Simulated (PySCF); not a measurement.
# QCISD(T)/STO-3G run of [HSO2]− (SMILES O=[SH][O-])

What is the energy change on altering one bond length of [HSO2]− at QCISD(T)/STO-3G? The job is set up through a Python script.

The calculation is run with PySCF 2.14.0.

**1. The structure to begin with**

The species is [HSO2]− (4 atoms), meant as a singlet with charge -1. SMILES: `O=[SH][O-]`. Geometry: relaxed at GFN2-xTB.

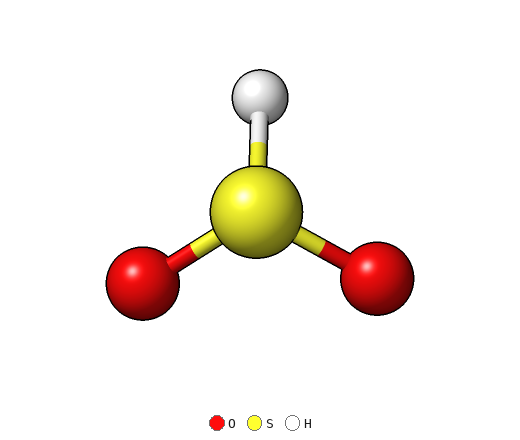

The structure, seen from a chosen angle (oxygen red, sulfur yellow, hydrogen white).

**2. The energy at QCISD(T)/STO-3G**

The input, calc.py:

```python
from pyscf import gto, scf, cc

system = gto.M(
    atom=[
    ('O', (-1.198220, 0.078790, 0.730410)),
    ('S', (-0.199070, -0.294820, -0.302710)),
    ('O', (1.007500, -0.941190, 0.274450)),
    ('H', (0.389790, 1.157220, -0.702150)),
],
    spin=0,
    charge=-1,
    basis='sto-3g',
    verbose=3,
    max_memory=1860,
)

calc0 = scf.RHF(system)
calc0.conv_tol = 1e-10
calc0.kernel()
if not calc0.converged:
    calc0 = calc0.newton().run(calc0.mo_coeff, calc0.mo_occ)

mycc = cc.QCISD(calc0, frozen=7)
mycc.kernel()
e_t = mycc.qcisd_t()
e_tot = mycc.e_tot + e_t
print('Final energy', e_tot)
```

Command:

```bash
$ OMP_NUM_THREADS=1 python calc.py
```

What it wrote:

```text
converged SCF energy = -540.978714130326
E(QCISD) = -541.1132177613082  E_corr = -0.1345036309816854
QCISD(T) correction = -0.00857127758737478
Final energy -541.1217890388956
```

Wall time 0.54 s (1 thread of Arm Neoverse V2, shared host); peak memory 0.1 GiB.

**3. The distorted shape at the same level**

The input, run.py:

```python
from pyscf import gto, cc

system = gto.M(
    atom='''
O   -1.439531   0.208062   0.614979
S   -0.440381  -0.165548  -0.418141
O    1.007500  -0.941190   0.274450
H    0.148479   1.286492  -0.817581
''',
    verbose=4,
    max_memory=1860,
    charge=-1,
    basis='sto-3g',
)

mf = system.RHF()
mf.conv_tol = 1e-10
mf.kernel()
if not mf.converged:
    mf = mf.newton().run(mf.mo_coeff, mf.mo_occ)

mycc = cc.QCISD(mf, frozen=7)
mycc.kernel()
e_t = mycc.qcisd_t()
energy = mycc.e_tot + e_t
print('Final energy', energy)
```

Command:

```bash
$ OMP_NUM_THREADS=1 python run.py
```

What it wrote:

```text
PySCF version 2.14.0

[INPUT] num. atoms = 4
[INPUT] num. electrons = 34
[INPUT] charge = -1
[INPUT] spin (= nelec alpha-beta = 2S) = 0
[INPUT] symmetry False subgroup None
[INPUT] Mole.unit = angstrom
[INPUT] Symbol           X                Y                Z      unit          X                Y                Z       unit  Magmom
[INPUT]  1 O     -1.439531000000   0.208062000000   0.614979000000 AA   -2.720319337821   0.393180196929   1.162141882359 Bohr   0.0
[INPUT]  2 S     -0.440381000000  -0.165548000000  -0.418141000000 AA   -0.832199480462  -0.312840380469  -0.790171971452 Bohr   0.0
[INPUT]  3 O      1.007500000000  -0.941190000000   0.274450000000 AA    1.903899070499  -1.778591331179   0.518635334887 Bohr   0.0
[INPUT]  4 H      0.148479000000   1.286492000000  -0.817581000000 AA    0.280584645249   2.431117541444  -1.545004174648 Bohr   0.0

nuclear repulsion = 104.655464060429
number of shells = 12
number of NR pGTOs = 60
number of NR cGTOs = 20
basis = sto-3g
ecp = {}

******** <class 'pyscf.scf.hf.RHF'> ********
method = RHF
initial guess = minao
damping factor = 0
level_shift factor = 0
DIIS = <class 'pyscf.scf.diis.CDIIS'>
diis_start_cycle = 1
diis_space = 8
diis_damp = 0
SCF conv_tol = 1e-10
SCF conv_tol_grad = None
SCF max_cycles = 50
direct_scf = True
direct_scf_tol = 1e-13
Set gradient conv threshold to 1e-05
Initial guess from minao.
init E= -541.001222675741
  HOMO = -0.241620126825912  LUMO = 0.103480691161995  gap/eV = 9.39067
cycle= 1 E= -540.690151684798  delta_E= 0.311  |g|= 0.734  |ddm|= 2.96
  HOMO = 0.336330710710026  LUMO = 0.476773149736057  gap/eV = 3.82163
cycle= 2 E= -540.870794191388  delta_E= -0.181  |g|= 0.509  |ddm|= 2.35
  HOMO = 0.122315104546619  LUMO = 0.561874680883494  gap/eV = 11.96103
cycle= 3 E= -540.992122245504  delta_E= -0.121  |g|= 0.127  |ddm|= 1.09
  HOMO = 0.0917946819788398  LUMO = 0.58520846007844  gap/eV = 13.42647
cycle= 4 E= -541.005506797744  delta_E= -0.0134  |g|= 0.062  |ddm|= 0.322
  HOMO = 0.0855561050148521  LUMO = 0.599436784466641  gap/eV = 13.98341
cycle= 5 E= -541.010314233846  delta_E= -0.00481  |g|= 0.0138  |ddm|= 0.277
  HOMO = 0.0873734653398169  LUMO = 0.596280037861319  gap/eV = 13.84805
cycle= 6 E= -541.010566860268  delta_E= -0.000253  |g|= 0.00384  |ddm|= 0.0649
  HOMO = 0.0889599420857162  LUMO = 0.596064659122063  gap/eV = 13.79902
cycle= 7 E= -541.010583468078  delta_E= -1.66e-05  |g|= 0.00143  |ddm|= 0.0147
  HOMO = 0.0887547984759637  LUMO = 0.596264695816126  gap/eV = 13.81005
cycle= 8 E= -541.010586718975  delta_E= -3.25e-06  |g|= 0.000691  |ddm|= 0.00621
  HOMO = 0.0889093996389323  LUMO = 0.596257425500602  gap/eV = 13.80564
cycle= 9 E= -541.010587754605  delta_E= -1.04e-06  |g|= 0.000265  |ddm|= 0.0045
  HOMO = 0.0889363835670972  LUMO = 0.596247283793717  gap/eV = 13.80463
cycle= 10 E= -541.010587892033  delta_E= -1.37e-07  |g|= 8.35e-05  |ddm|= 0.00178
  HOMO = 0.0889524169733394  LUMO = 0.596247073375767  gap/eV = 13.80419
cycle= 11 E= -541.010587903413  delta_E= -1.14e-08  |g|= 1.29e-05  |ddm|= 0.00055
  HOMO = 0.0889555022905634  LUMO = 0.596247966686809  gap/eV = 13.80413
cycle= 12 E= -541.010587903592  delta_E= -1.79e-10  |g|= 4.23e-06  |ddm|= 5.51e-05
  HOMO = 0.0889558134739435  LUMO = 0.596247540308781  gap/eV = 13.80411
cycle= 13 E= -541.010587903614  delta_E= -2.18e-11  |g|= 1.82e-06  |ddm|= 1.59e-05
  HOMO = 0.0889557942059898  LUMO = 0.596247528732435  gap/eV = 13.80411
Extra cycle  E= -541.010587903618  delta_E= -4.09e-12  |g|= 1.26e-06  |ddm|= 4.52e-06
converged SCF energy = -541.010587903618

******** <class 'pyscf.cc.qcisd.QCISD'> ********
QCISD nocc = 10, nmo = 13
frozen orbitals 7
max_cycle = 50
direct = 0
conv_tol = 1e-07
conv_tol_normt = 1e-05
diis_space = 6
diis_start_cycle = 0
diis_start_energy_diff = 1e+09
Init t2, MP2 energy = -541.104267374545  E_corr(MP2) -0.0936794709271519
Init E_corr(QCISD) = -0.0936794709281908
cycle = 1  E_corr(QCISD) = -0.109784127368178  dE = -0.0161046564  norm(t1,t2) = 0.0886467
cycle = 2  E_corr(QCISD) = -0.12318284158173  dE = -0.0133987142  norm(t1,t2) = 0.0435353
cycle = 3  E_corr(QCISD) = -0.125258453849801  dE = -0.00207561227  norm(t1,t2) = 0.0318761
cycle = 4  E_corr(QCISD) = -0.134329778147274  dE = -0.0090713243  norm(t1,t2) = 0.0206313
cycle = 5  E_corr(QCISD) = -0.134830815547399  dE = -0.0005010374  norm(t1,t2) = 0.00838212
cycle = 6  E_corr(QCISD) = -0.135304566128858  dE = -0.000473750581  norm(t1,t2) = 0.00504821
cycle = 7  E_corr(QCISD) = -0.13599035218333  dE = -0.000685786054  norm(t1,t2) = 0.00288167
cycle = 8  E_corr(QCISD) = -0.135827530490379  dE = 0.000162821693  norm(t1,t2) = 0.00126478
cycle = 9  E_corr(QCISD) = -0.13587724239013  dE = -4.97118998e-05  norm(t1,t2) = 0.000514921
cycle = 10  E_corr(QCISD) = -0.135854254585953  dE = 2.29878042e-05  norm(t1,t2) = 0.000259653
cycle = 11  E_corr(QCISD) = -0.135862215891786  dE = -7.96130583e-06  norm(t1,t2) = 0.000114363
cycle = 12  E_corr(QCISD) = -0.135864176621396  dE = -1.96072961e-06  norm(t1,t2) = 6.48213e-05
cycle = 13  E_corr(QCISD) = -0.135858916245405  dE = 5.26037599e-06  norm(t1,t2) = 3.71783e-05
cycle = 14  E_corr(QCISD) = -0.135857279607305  dE = 1.6366381e-06  norm(t1,t2) = 1.58728e-05
cycle = 15  E_corr(QCISD) = -0.135857378302583  dE = -9.86952778e-08  norm(t1,t2) = 9.90534e-06
QCISD converged
E(QCISD) = -541.1464452819205  E_corr = -0.1358573783025828
QCISD(T) correction = -0.00733891924612353
Final energy -541.1537842011666
```

Run time: 0.64 s. Hardware: 1 thread of Arm Neoverse V2, shared host; peak memory 0.12 GiB.

**4. What came out**

Level: QCISD(T)/STO-3G, 7 core orbitals frozen.

| quantity | value |
| --- | --- |
| first shape: total energy | -541.12179 Eh |
| first shape: HOMO energy (Hartree–Fock orbitals) | 2.73 eV |
| first shape: LUMO energy (Hartree–Fock orbitals) | 16.72 eV |
| first shape: HOMO–LUMO gap (to an unbound level, set by the basis) | 13.99 eV |
| first shape: correlation energy (7 core orbitals frozen) | -143.1 mEh |
| first shape: (T) correction | -8.57 mEh |
| first shape: T1 diagnostic | 0.031 |
| distorted shape: total energy | -541.15378 Eh |
| distorted shape: HOMO energy (Hartree–Fock orbitals) | 2.42 eV |
| distorted shape: LUMO energy (Hartree–Fock orbitals) | 16.22 eV |
| distorted shape: HOMO–LUMO gap (to an unbound level, set by the basis) | 13.80 eV |
| distorted shape: correlation energy (7 core orbitals frozen) | -143.2 mEh |
| distorted shape: (T) correction | -7.34 mEh |
| distorted shape: T1 diagnostic | 0.041 |
| energy change with the S2–O3 bond stretched from 1.486 to 1.783 Å | -0.871 eV |

With the S2–O3 bond stretched from 1.486 to 1.783 Å the energy falls by 0.87 eV (84.0 kJ/mol). The first shape isn't relaxed at this level, so the change isn't measured from a minimum. The minimal basis adds a large error of its own. The T1 diagnostic (first shape) of 0.031 is above the customary mark for such species, so a single reference may not serve. Mulliken charges (first shape) of the mean-field density run from -0.69 on O1 to +0.68 on S2; they depend strongly on the basis. The triples (first shape) make up 6.0 % of the correlation energy. The HOMO (first shape) lies at positive energy, 2.73 eV: the electron is unbound at this level or held by a compact basis; values depend on the basis. The T1 diagnostic (distorted shape) of 0.041 is above the customary mark for such species, so a single reference may not serve.
